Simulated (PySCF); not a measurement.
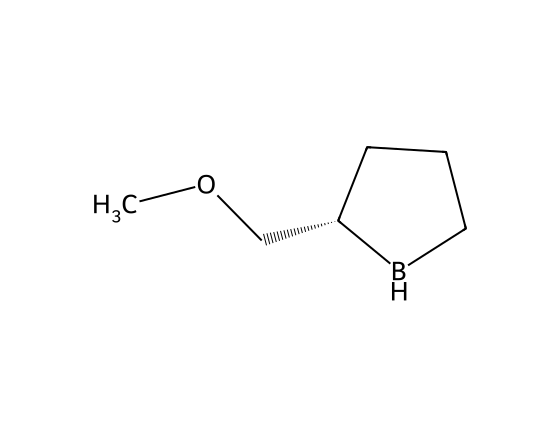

The picture comes from a calculation with PySCF.

Skeletal drawing of a molecule.

### Give its SMILES.

COC[C@H]1BCCC1

### What is the molecular formula?

C6H13BO.

### An optimisation with PBE0-D3(BJ)/def2-SVP gave a structure of which point group?

C1.

Time and hardware: the PBE0-D3(BJ)/def2-SVP geometry optimisation behind this (21 atoms in its input) took 2.1 min (wall time) on one thread of Arm Neoverse N1, with a peak memory of 0.84 GiB. The host was shared with other jobs.
